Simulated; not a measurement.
**Run report: W4S9, single-point calculation (part 1 of 2)**

The run: single-point calculation of W4S9 (slab, 13 atoms in the cell). Method and program: DFT, PBEsol, dispersion d4, plane waves, PAW, PAW set soft_1, spin-polarised.

Figures and captions count atoms from 1; the log counts them from 0 in places.

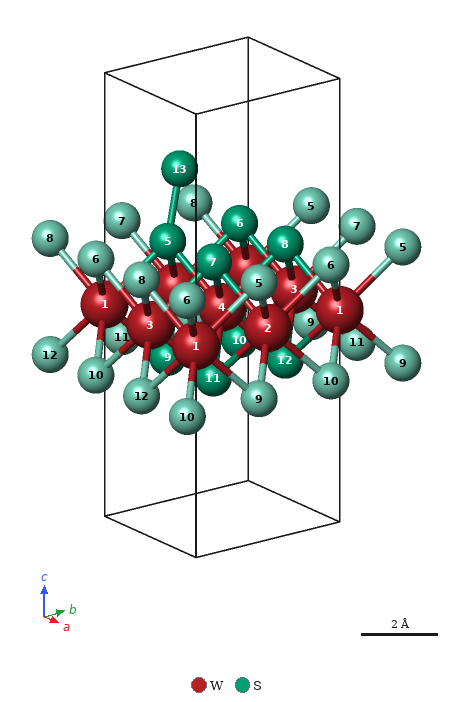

The input geometry (ball-and-stick view of the cell of the calculation, with the vacuum cut short, seen slightly off an axis; neighbours outside the cell are drawn fainter; atoms are numbered from 1 in the order of the input).

Results in brief

```csv
quantity,value
outcome,converged
electrons treated,110
free energy,−49006.0083 eV
Fermi energy,0.700 eV
gap on the k-point mesh,1.34 eV
net moment of the cell,0.00 μB
integrated absolute moment,0.00 μB
largest force (length of the vector),0.876 eV/Å
hardware,"4 threads of Arm Neoverse V2, 24 GiB of memory available, shared host"
wall time,63 s (CPU time 4.1 min)
peak memory,2.1 GiB
```

Notes

Settings chosen away from the usual ones: hamiltonian.dispersion set to d4 (from d3bj); hamiltonian.xc set to pbesol (from pbe). The program warns: the PAW datasets were made with another functional; some starting moments were not kept. Spin–orbit coupling is left out, which matters for W.

Input file
```yaml
crystal:
  lattice:
    - [6.3191888688, -1.0e-10, 0.0]
    - [-3.1595944344, 5.4725780917, 0.0]
    - [0.0, 0.0, 18.6518815656]
  atoms:
    - { symbol: W, position: [0.0, 0.0, 0.2989478977] }
    - { symbol: W, position: [0.0, 0.5, 0.2989478977] }
    - { symbol: W, position: [0.5, 0.0, 0.2989478977] }
    - { symbol: W, position: [0.5, 0.5, 0.2989478977] }
    - { symbol: S, position: [0.1666666667, 0.3333333333, 0.3834402197] }
    - { symbol: S, position: [0.1666666667, 0.8333333333, 0.3834402197] }
    - { symbol: S, position: [0.6666666667, 0.3333333333, 0.3834402197] }
    - { symbol: S, position: [0.6666666667, 0.8333333333, 0.3834402197] }
    - { symbol: S, position: [0.1666666667, 0.3333333333, 0.2144555758] }
    - { symbol: S, position: [0.1666666667, 0.8333333333, 0.2144555758] }
    - { symbol: S, position: [0.6666666667, 0.3333333333, 0.2144555758] }
    - { symbol: S, position: [0.6666666667, 0.8333333333, 0.2144555758] }
    - { symbol: S, position: [0.1666666667, 0.4166666667, 0.4846877436], spin: 2.0 }
basis:
  ecutwfc: 420
kpoints:
  mp_grid: { grid: [6, 6, 1] }
hamiltonian:
  xc: pbesol
  pseudopotentials: { kind: paw, paw: { folder: soft_1 } }
  dispersion: d4
scf:
  occupations: { method: gaussian, width: 0.05 }
output:
  forces: true
  eigenvalues: true
magnetization:
  spin_polarized: true
efield:
  axis: 3
  dipole_correction: true
  ramp_width: 0.04
```

Launched with:
```bash
dft run input.yaml --threads 4 --pin off --max-ram 12288MiB --backend cpu --events-out ev --progress --plain --runs-dir out
```

What the program printed
```
Warning: [file] the record states the generating functional pbe (its physics header spells it `PBE`), which answers neither for hamiltonian.xc's functional nor for the pbesol family's — results may be inconsistent (PPs are generated against a specific XC)
Warning: [file] the record states the generating functional pbe (its physics header spells it `PBE`), which answers neither for hamiltonian.xc's functional nor for the pbesol family's — results may be inconsistent (PPs are generated against a specific XC)
Engine: dft, aarch64-unknown-linux-gnu
Pseudopotentials: kind: paw
Pseudopotential: W, paw, valence charge 14, recommended cutoff 420 eV (normal), [file]
Pseudopotential: S, paw, valence charge 6, recommended cutoff 420 eV (normal), [file]
Functional definition: PBEsol
  exchange = pbesol_x
  correlation = pbesol_c
Crystal: 13 atoms, lattice volume = 645.024 Å³
Basis set: ecut = 420 eV, 12639 PW (Γ), exchange–correlation on 90×90×250 points (8 copies of the dense FFT grid, shifted against one another)
Bands: 69, of which v1, the nominal top of the filled ones, is band 55 counted from 1 (54 counted from 0)
Symmetry: 1 space group operations
k-points: 20 of 36 (time reversal used)
Non-local potential: W, projectors of the file, l = 0: 3, l = 1: 2, l = 2: 2, l = 3: 1
Non-local potential: S, projectors of the file, l = 0: 2, l = 1: 2, l = 2: 1
PAW form: soft (Blöchl's): semilocal exchange-correlation on the pseudo side does not see the compensation charge
PAW frozen core: W, regenerated for the run's functional, and the local potential with it (the file was generated under x = pbe(κ = 0.804, μ = 0.2195149727645171), c = pbe(β = 0.06672455060314922))
PAW frozen core: S, regenerated for the run's functional, and the local potential with it (the file was generated under x = pbe(κ = 0.804, μ = 0.2195149727645171), c = pbe(β = 0.06672455060314922))
PAW one-centre angular grid: W, 590 points (default); XC on 64 Gauss nodes
PAW one-centre angular grid: S, 110 points (default); XC on 64 Gauss nodes
Initial density: superposition of atomic densities (neutral atoms: chi_scale 0, normalization atom)
Starting moments: Σ|m| = 2 μB on 1 of 13 sites
Initial wavefunctions: pseudopotential atomic-orbital guess
Functional: x = pbesol(κ = 0.804, μ = 0.12345679012345678), c = pbesol(β = 0.046)
SCF iter   1: F=—  HF=-49007.322808 eV  |F-HF|=—  |Δ(HF+E_count)|=         —  Δρ=1.71e-2 (↑1.63e-2 ↓1.71e-2)  dr2=5.08e0  dr2_m=5.73e-1  M=0.000 μB ∫|m|=0.280 μB  β_m=0.30  ethr=3.10e-3  p=-0.000 e·Å  D=-3.55e-7 V/Å  ΔV_dip=0.00 eV  dr2_dipole=1.86e-3  V_vac-E_F(+/−)=5.77/5.77 eV  ⟨swp⟩=11.6  Hψ=15706  notcnv=0
Mixer restart at iter 1: flushing history
efield: sawtooth ramp at fractional position 0.8296 (placed from the atoms, in the widest stretch of the axis that holds none; the zero of the levels goes with the place), width 0.0400; the density the first Hamiltonian is built on has a dipole p = -0.000 e·Å; the dipole correction subtracts the counter field D = -3.55e-7 V/Å, which shifts the + side's vacuum level by +0.00 eV against the − side's; the planar-averaged density in the ramp window peaks in size at 3.7e-7 e/Å³
preconditioner: auto → Resta (q_TF=auto, 2.032 Å⁻¹)  ε∞=3.2  [insulator: Δε(μ)=1.081 eV  Ē_g=8.737 eV  σ=0.050 eV  W_gap=1.00  n_scr=84 (ndim 8)  ℏωp=12.9 eV  f_vac=0.598  D(μ)=0.00/eV (n_scr^D=0)  ε∞_Penn≈3.2  vacuum switching on, ρ_ref=5.5e-3 e/Å³]
spin=Collinear: Resta preconditioning applied to the charge; magnetization (m = ρ↑ − ρ↓) channel mixes plain (no charge-response kernel on spin).
SCF iter   2: F=—  HF=-49006.387610 eV  |F-HF|=—  |Δ(HF+E_count)|=   9.35e-1  Δρ=1.18e-2 (↑1.07e-2 ↓1.18e-2)  dr2=2.07e0  dr2_m=3.04e-1  M=0.000 μB ∫|m|=0.206 μB  β_m=0.30  ethr=3.10e-3  p=0.018 e·Å  D=5.06e-3 V/Å  ΔV_dip=-0.09 eV  dr2_dipole=1.26e-2  V_vac-E_F(+/−)=5.61/5.70 eV  ⟨swp⟩=2.8  Hψ=4391  notcnv=0  defer=298  κ⁻¹=1.0e0(r=1)
SCF iter   3: F=—  HF=-49006.013166 eV  |F-HF|=—  |Δ(HF+E_count)|=   3.74e-1  Δρ=4.98e-3 (↑4.16e-3 ↓4.98e-3)  dr2=2.30e-1  dr2_m=5.61e-2  M=0.000 μB ∫|m|=0.097 μB  β_m=0.30  ethr=1.88e-3  p=-0.041 e·Å  D=-1.16e-2 V/Å  ΔV_dip=0.22 eV  dr2_dipole=1.79e-3  V_vac-E_F(+/−)=5.45/5.23 eV  ⟨swp⟩=2.6  Hψ=4388  notcnv=0  defer=298
density mixer auto → msr1: gapped (density of states about μ 0.17 of a free-electron gas's, 84 screened modes)
SCF iter   4: F=—  HF=-49006.014504 eV  |F-HF|=—  |Δ(HF+E_count)|=   1.34e-3  Δρ=2.24e-3 (↑1.86e-3 ↓2.24e-3)  dr2=6.44e-2  dr2_m=9.65e-3  M=0.000 μB ∫|m|=0.051 μB  β_m=0.48  ethr=2.09e-4  p=-0.073 e·Å  D=-2.05e-2 V/Å  ΔV_dip=0.38 eV  dr2_dipole=5.21e-3  V_vac-E_F(+/−)=5.46/5.07 eV  ⟨swp⟩=2.6  Hψ=4848  notcnv=0  defer=304
SCF iter   5: F=—  HF=-49006.006788 eV  |F-HF|=—  |Δ(HF+E_count)|=   7.72e-3  Δρ=7.32e-4 (↑7.32e-4 ↓5.50e-4)  dr2=3.03e-2  dr2_m=3.13e-4  M=0.000 μB ∫|m|=0.017 μB  β_m=0.43  ethr=5.86e-5  p=-0.138 e·Å  D=-3.88e-2 V/Å  ΔV_dip=0.72 eV  dr2_dipole=4.94e-3  V_vac-E_F(+/−)=5.64/4.92 eV  ⟨swp⟩=2.8  Hψ=4696  notcnv=0  defer=304
SCF iter   6: F=—  HF=-49006.005455 eV  |F-HF|=—  |Δ(HF+E_count)|=   1.33e-3  Δρ=3.64e-4 (↑3.64e-4 ↓2.54e-4)  dr2=2.49e-3  dr2_m=6.51e-5  M=0.000 μB ∫|m|=0.010 μB  β_m=0.71  ethr=2.75e-5  p=-0.129 e·Å  D=-3.61e-2 V/Å  ΔV_dip=0.67 eV  dr2_dipole=1.64e-5  V_vac-E_F(+/−)=5.59/4.92 eV  ⟨swp⟩=1.8  Hψ=3201  notcnv=0  defer=297
SCF iter   7: F=—  HF=-49006.008537 eV  |F-HF|=—  |Δ(HF+E_count)|=   3.08e-3  Δρ=1.51e-4 (↑1.51e-4 ↓1.40e-4)  dr2=1.08e-3  dr2_m=1.23e-6  M=0.000 μB ∫|m|=0.002 μB  β_m=0.63  ethr=2.26e-6  p=-0.129 e·Å  D=-3.61e-2 V/Å  ΔV_dip=0.67 eV  dr2_dipole=4.10e-5  V_vac-E_F(+/−)=5.55/4.88 eV  ⟨swp⟩=3.9  Hψ=6582  notcnv=0  defer=297
SCF iter   8: F=—  HF=-49006.008352 eV  |F-HF|=—  |Δ(HF+E_count)|=   1.85e-4  Δρ=7.70e-5 (↑7.70e-5 ↓7.04e-5)  dr2=3.28e-4  dr2_m=8.18e-7  M=0.000 μB ∫|m|=0.001 μB  β_m=0.58  ethr=9.86e-7  p=-0.130 e·Å  D=-3.65e-2 V/Å  ΔV_dip=0.68 eV  dr2_dipole=2.71e-5  V_vac-E_F(+/−)=5.55/4.87 eV  ⟨swp⟩=2.1  Hψ=3729  notcnv=0  defer=297
SCF iter   9: F=—  HF=-49006.008297 eV  |F-HF|=—  |Δ(HF+E_count)|=   5.46e-5  Δρ=2.83e-5 (↑2.68e-5 ↓2.83e-5)  dr2=2.82e-5  dr2_m=6.48e-7  M=0.000 μB ∫|m|=0.001 μB  β_m=0.66  ethr=2.98e-7  p=-0.131 e·Å  D=-3.69e-2 V/Å  ΔV_dip=0.69 eV  dr2_dipole=1.67e-8  V_vac-E_F(+/−)=5.55/4.87 eV  ⟨swp⟩=2.0  Hψ=3830  notcnv=0  defer=297
SCF iter  10: F=—  HF=-49006.008318 eV  |F-HF|=—  |Δ(HF+E_count)|=   2.09e-5  Δρ=9.62e-6 (↑9.62e-6 ↓9.41e-6)  dr2=6.96e-6  dr2_m=3.94e-8  M=0.000 μB ∫|m|=0.000 μB  β_m=0.62  ethr=2.56e-8  p=-0.132 e·Å  D=-3.70e-2 V/Å  ΔV_dip=0.69 eV  dr2_dipole=2.65e-7  V_vac-E_F(+/−)=5.55/4.86 eV  ⟨swp⟩=3.0  Hψ=5703  notcnv=0  defer=297
SCF iter  11: F=—  HF=-49006.008318 eV  |F-HF|=—  |Δ(HF+E_count)|=   2.55e-7  Δρ=5.83e-6 (↑5.83e-6 ↓5.64e-6)  dr2=1.89e-6  dr2_m=1.87e-8  M=0.000 μB ∫|m|=0.000 μB  β_m=0.62  ethr=6.33e-9  p=-0.132 e·Å  D=-3.70e-2 V/Å  ΔV_dip=0.69 eV  dr2_dipole=3.06e-7  V_vac-E_F(+/−)=5.55/4.86 eV  ⟨swp⟩=2.0  Hψ=3791  notcnv=0  defer=297
SCF iter  12: F=—  HF=-49006.008318 eV  |F-HF|=—  |Δ(HF+E_count)|=   4.00e-7  Δρ=2.77e-6 (↑2.77e-6 ↓2.36e-6)  dr2=3.02e-7  dr2_m=5.04e-9  M=0.000 μB ∫|m|=0.000 μB  β_m=0.59  ethr=1.72e-9  p=-0.132 e·Å  D=-3.70e-2 V/Å  ΔV_dip=0.69 eV  dr2_dipole=2.30e-8  V_vac-E_F(+/−)=5.55/4.86 eV  ⟨swp⟩=2.0  Hψ=3956  notcnv=0  defer=297
iter 13 did not close the SCF: its close was put off for a magnetic moment that had not settled (scf_convergence_deferred on its scf_iter line)
SCF iter  13: F=-49006.008318 eV  HF=-49006.008319 eV  |F-HF|=3.72e-8  |Δ(HF+E_count)|=   1.10e-7  Δρ=1.24e-6 (↑1.24e-6 ↓1.16e-6)  dr2=7.77e-8  dr2_m=6.81e-10  M=0.000 μB ∫|m|=0.000 μB  β_m=0.60  ethr=9.09e-11  p=-0.132 e·Å  D=-3.71e-2 V/Å  ΔV_dip=0.69 eV  dr2_dipole=7.13e-9  V_vac-E_F(+/−)=5.55/4.86 eV  ⟨swp⟩=14.4  Hψ=15205  notcnv=0
iter 14 did not close the SCF: its close was put off for a magnetic moment that had not settled (scf_convergence_deferred on its scf_iter line)
SCF iter  14: F=-49006.008318 eV  HF=-49006.008319 eV  |F-HF|=4.50e-8  |Δ(HF+E_count)|=   1.61e-8  Δρ=8.19e-7 (↑8.19e-7 ↓7.69e-7)  dr2=4.79e-8  dr2_m=1.40e-10  M=0.000 μB ∫|m|=0.000 μB  β_m=0.51  ethr=7.07e-11  p=-0.132 e·Å  D=-3.71e-2 V/Å  ΔV_dip=0.69 eV  dr2_dipole=7.31e-9  V_vac-E_F(+/−)=5.55/4.86 eV  ⟨swp⟩=3.0  Hψ=9486  notcnv=0
SCF iter  15: F=-49006.008319 eV  HF=-49006.008319 eV  |F-HF|=1.53e-9  |Δ(HF+E_count)|=   2.99e-9  Δρ=2.90e-7 (↑2.47e-7 ↓2.90e-7)  dr2=2.98e-9  dr2_m=4.63e-11  M=0.000 μB ∫|m|=0.000 μB  ethr=4.35e-11  p=-0.132 e·Å  D=-3.71e-2 V/Å  ΔV_dip=0.69 eV  dr2_dipole=9.97e-10  V_vac-E_F(+/−)=5.55/4.86 eV  ⟨swp⟩=2.5  Hψ=8098  notcnv=0
SCF 1 converged in 15 iterations: F = -49006.008319 eV  dr2 = 2.98e-9
  greatest PAW one-centre occupation: 0.999 electrons in one spin orbital (limit 2), on the W atom at site 2 (counted from 0), in its partial waves of l = 0
```

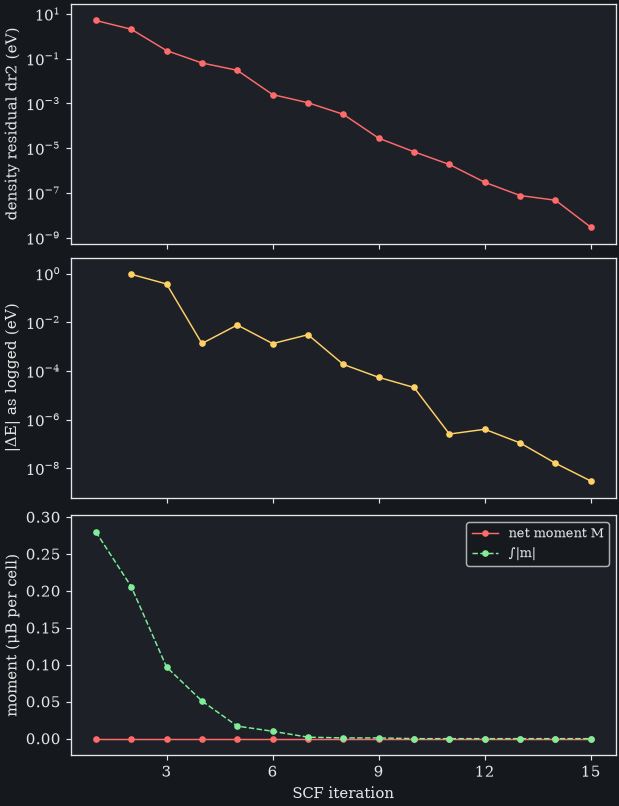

Convergence of the self-consistent field: density residual dr2, size of the energy change and magnetic moment against the SCF iteration. The residual falls at every step. The net moment stays at 0.0 μB per cell, and ∫|m| falls to zero.
